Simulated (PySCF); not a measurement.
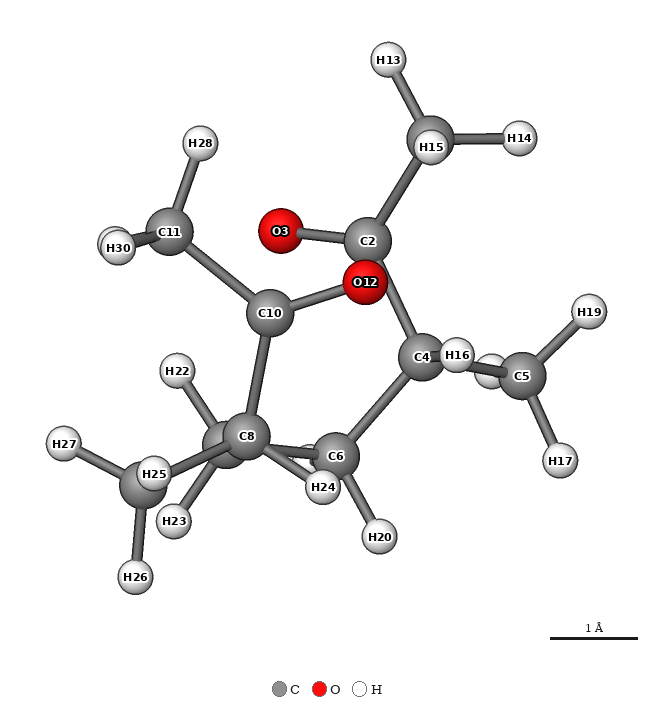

Fig. 1: The structure as given in the input (ball-and-stick view, seen at a tilt; atoms are numbered from 1 in the order of the input).

NMR shielding calculation, with input and output: C₁₀H₁₈O₂

C₁₀H₁₈O₂, computed with GIAO B97-2/6-31G* NMR shielding, non-relativistic, gas phase (PySCF 2.14.0).

The geometry comes from this level: GFN2-xTB. Figures and captions count atoms from 1; the log counts them from 0 in places.

Input file
```
{"job": {"xc": "B97-2", "basis": "6-31G*", "kind": "nmr", "pop": false}, "charge": 0, "multiplicity": 1}
C      1.893553     1.905311     0.930078
C      1.576014     1.031408    -0.252800
O      1.344749     1.482052    -1.348474
C      1.569412    -0.460217     0.042687
C      3.020738    -0.958411     0.040854
C      0.760046    -1.248024    -0.993501
C     -0.686377    -0.789281    -1.184889
C     -1.554806    -0.852467     0.085836
C     -3.023266    -1.077736    -0.282400
C     -1.401077     0.404718     0.923195
C     -2.054435     1.654939     0.400592
O     -0.795582     0.397465     1.970025
H      1.915731     2.950513     0.632583
H      2.852842     1.627992     1.359293
H      1.131699     1.754207     1.692801
H      1.152048    -0.613869     1.040409
H      3.041774    -2.034233     0.200517
H      3.492554    -0.742413    -0.915732
H      3.600601    -0.485534     0.829114
H      0.767537    -2.301890    -0.703861
H      1.262945    -1.161333    -1.959402
H     -0.686230     0.221037    -1.593529
H     -1.139479    -1.442455    -1.934712
H     -1.213826    -1.693057     0.700788
H     -3.652102    -1.047479     0.605074
H     -3.139241    -2.054761    -0.746247
H     -3.369497    -0.324281    -0.984896
H     -1.643465     2.523684     0.908882
H     -1.919022     1.756288    -0.671870
H     -3.121860     1.606386     0.609789
```

The first line tells a small driver script what to run in PySCF; the rest is the geometry in Å.

Launch command:
```bash
OMP_NUM_THREADS=1 python <driver script> task.json out
```

The program's output
```
coarse grid: 24192 points
cycle   1  E = -541.9920939211  dE =  1.446e+00  |g| = 1.131e+00  |ddm| = 4.854e+00
cycle   2  E = -541.3149419031  dE =  6.772e-01  |g| = 2.163e+00  |ddm| = 3.147e+00
cycle   3  E = -542.2450660757  dE = -9.301e-01  |g| = 2.768e-01  |ddm| = 2.365e+00
cycle   4  E = -542.2634418096  dE = -1.838e-02  |g| = 6.393e-02  |ddm| = 3.269e-01
cycle   5  E = -542.2643936812  dE = -9.519e-04  |g| = 1.277e-02  |ddm| = 6.923e-02
cycle   6  E = -542.2644265929  dE = -3.291e-05  |g| = 5.244e-03  |ddm| = 1.548e-02
cycle   7  E = -542.2644318553  dE = -5.262e-06  |g| = 2.157e-03  |ddm| = 6.202e-03
final grid: 231192 points
cycle   8  E = -542.1579185697  dE = -9.800e-05  |g| = 9.440e-03  |ddm| = 4.895e-02
cycle   9  E = -542.1578713419  dE =  4.723e-05  |g| = 1.812e-02  |ddm| = 2.340e-02
cycle  10  E = -542.1579373501  dE = -6.601e-05  |g| = 1.753e-03  |ddm| = 1.555e-02
cycle  11  E = -542.1579380317  dE = -6.816e-07  |g| = 2.033e-04  |ddm| = 1.523e-03
cycle  12  E = -542.1579380396  dE = -7.882e-09  |g| = 1.193e-04  |ddm| = 3.484e-04
cycle  13  E = -542.1579380419  dE = -2.337e-09  |g| = 6.311e-05  |ddm| = 1.643e-04
cycle  14  E = -542.1579380427  dE = -7.608e-10  |g| = 1.002e-05  |ddm| = 5.400e-05
```

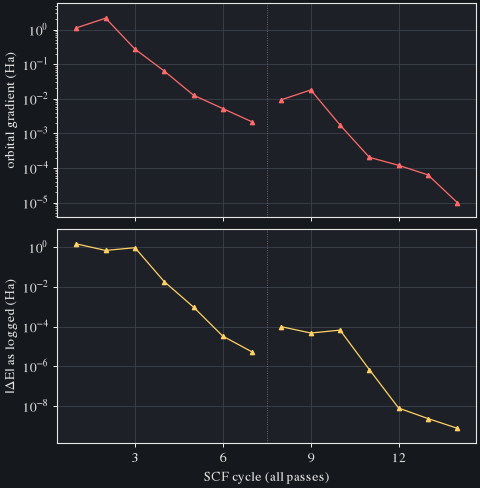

Fig. 2: Convergence of the self-consistent field: orbital gradient and size of the energy change against the SCF cycle. The dotted line marks the change from a coarse to the final integration grid. The first 7 cycles use a coarse grid, the final grid takes over at cycle 8, and the field converges after 14 cycles in all.

```
converged SCF energy = -542.1579380427

GIAO shielding tensors (ppm)
atom      isotropic    diamagn.    paramagn.     s11        s22        s33       span
  0 C      168.041     256.770     -88.729    148.001    157.072    199.049     51.049
  1 C       -5.279     247.239    -252.517    -72.879    -57.762    114.805    187.684
  2 O     -256.076     402.344    -658.419   -804.323   -333.505    369.601   1173.924
  3 C      154.134     252.228     -98.094    136.028    151.343    175.030     39.002
  4 C      173.371     247.569     -74.198    158.757    166.998    194.358     35.601
  5 C      160.176     245.765     -85.589    148.553    155.388    176.588     28.035
  6 C      163.296     247.659     -84.363    143.825    163.171    182.893     39.068
  7 C      145.841     248.714    -102.874    129.455    141.995    166.072     36.617
  8 C      174.764     248.447     -73.683    161.740    170.739    191.813     30.073
  9 C       -8.938     246.502    -255.440    -81.506    -57.813    112.504    194.010
 10 C      171.775     256.204     -84.429    157.273    164.384    193.668     36.395
 11 O     -268.072     401.849    -669.920   -792.154   -343.810    331.747   1123.901
 12 H       31.098      30.938       0.161     28.165     29.174     35.957      7.792
 13 H       30.283      31.606      -1.323     26.153     31.248     33.449      7.295
 14 H       30.049      32.805      -2.756     26.388     30.254     33.505      7.118
 15 H       29.249      35.716      -6.467     24.186     30.369     33.193      9.008
 16 H       31.468      30.356       1.112     27.439     29.831     37.135      9.696
 17 H       31.745      30.303       1.442     28.007     30.023     37.206      9.199
 18 H       31.161      30.747       0.414     26.375     30.211     36.897     10.521
 19 H       31.159      33.342      -2.183     26.477     31.742     35.258      8.781
 20 H       30.553      32.933      -2.380     26.291     30.264     35.105      8.814
 21 H       30.116      34.432      -4.316     26.583     31.353     32.412      5.829
 22 H       31.088      33.446      -2.358     25.488     32.060     35.717     10.229
 23 H       30.111      34.373      -4.262     26.525     31.561     32.247      5.723
 24 H       31.481      30.044       1.437     27.554     28.791     38.097     10.544
 25 H       31.393      30.468       0.926     27.232     29.594     37.354     10.123
 26 H       31.296      31.114       0.181     28.162     30.580     35.145      6.984
 27 H       30.973      31.540      -0.567     27.906     30.044     34.968      7.062
 28 H       30.147      33.217      -3.070     27.521     31.163     31.759      4.238
 29 H       30.658      30.492       0.167     26.195     30.727     35.052      8.857
```

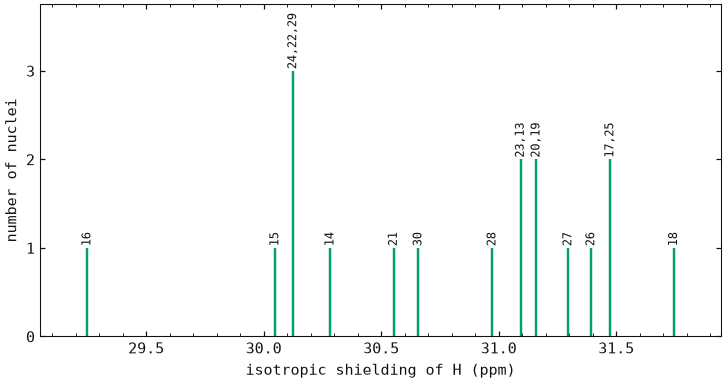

Fig. 3: Isotropic shieldings of the hydrogen nuclei in this fixed geometry, labelled by atom number; shielding grows to the right, so chemical shift grows to the left. The least shielded is H16 (29.2 ppm), the most shielded H18 (31.7 ppm).

Results in brief

```csv
quantity,value
outcome,converged
total energy,−542.157938 hartree
HOMO,−6.41 eV
LUMO,−0.52 eV
dipole moment,1.61 D
"isotropic shielding, C",−8.9 to 174.8 ppm
"isotropic shielding, O",−268.1 to −256.1 ppm
"isotropic shielding, H",29.2 to 31.7 ppm
hardware,"1 CPU thread, shared host"
wall time,46 s
peak memory,1.1 GiB
```

Hardware: one thread of AMD EPYC 7B13. The machine was shared with other jobs.
